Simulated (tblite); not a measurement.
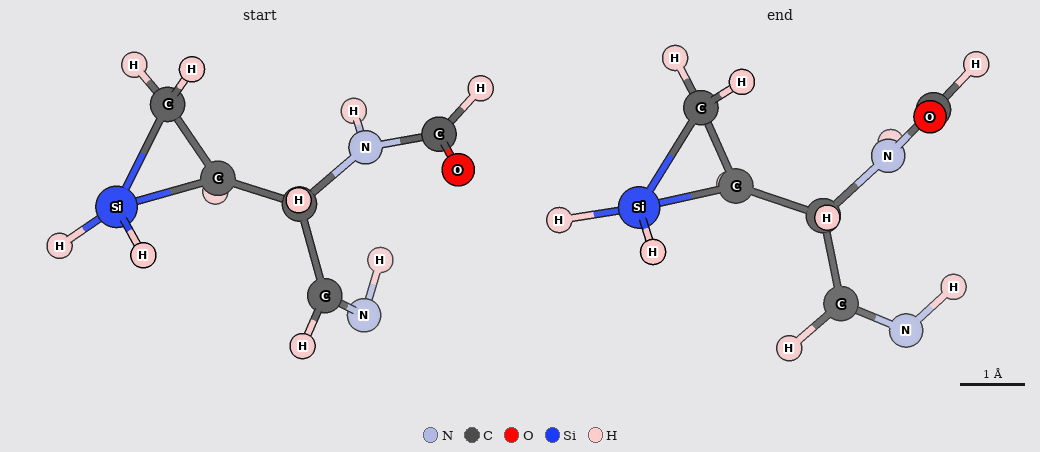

The structure of C5H10N2OSi before (left) and after (right) a relaxation, at one scale.

The picture is a ball-and-stick view, seen face on.

Method: GFN2-xTB geometry optimisation, gas phase (tblite 0.8.0). 

**Describe what moved and what it gained.**

After 139 geometry steps the energy has fallen by 13.2 kcal/mol. The atom that moves furthest after the best rigid fit is the O atom (1.14 Å). By element the largest moves are O 1.14 Å, H 1.08 Å, C 0.56 Å, N 0.44 Å, Si 0.15 Å. Among the contacts that change: C–Si 1.842 → 1.880 Å, C–N 1.289 → 1.251 Å, C–C 1.544 → 1.509 Å, C–C 1.505 → 1.538 Å. Bond angles that change, for instance: C–Si–H 105.6° → 116.8°, C–Si–H 106.6° → 117.0°, Si–C–H 113.1° → 119.4°. Among other motions, torsion angles change about C–C by about 45°, C–N by about 40°. The run took 1.8 s on 1 thread of Arm Neoverse N1, with other jobs on the host.
